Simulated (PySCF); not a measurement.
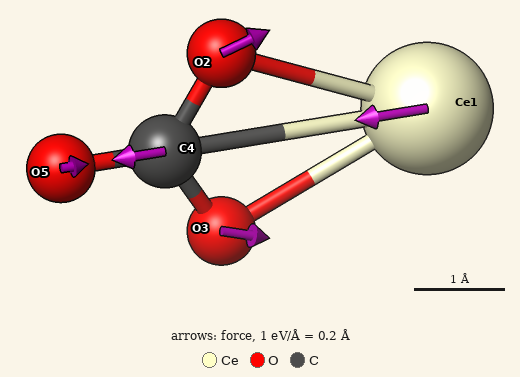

Starting geometry of CeCO3 with the computed forces as purple arrows. A ball-and-stick model, seen at a tilt.

All numbers below come from RKS PBE0, Ce lcecp-0-SVP with ECP48, O def2-SVP, C def2-SVP; non-relativistic Hamiltonian with scalar-relativistic core potentials; density fitting in PySCF 2.14.0. Settings: symmetry kept (C2v).

Question: What follows when this structure is relaxed?

Answer: It isn't relaxed: the largest force vector, on Ce1, is 4.40 eV/Å. The final displacements follow the starting forces only in part (cosine between the two patterns 0.79). Over 7 geometry steps the energy falls by 1.596 eV. Largest force component: 4.4 eV/Å at the start, 0.0007 eV/Å at the end. The atom that moves furthest after the best rigid fit is Ce1 (0.38 Å). Largest moves by element: Ce 0.38 Å, O 0.12 Å, C 0.04 Å. Some distances before and after: Ce1–O2 2.708 → 2.264 Å, Ce1–C4 3.154 → 2.737 Å, O2–C4 1.293 → 1.347 Å, C4–O5 1.250 → 1.204 Å. Bond angles that change, for instance: O2–Ce1–O3 47.9° → 58.7°, O2–C4–O3 116.6° → 110.9°, O2–Ce1–C4 24.0° → 29.3°. The run took 21 s on 2 threads of Arm Neoverse V2 (shared host), peak memory 0.69 GiB.
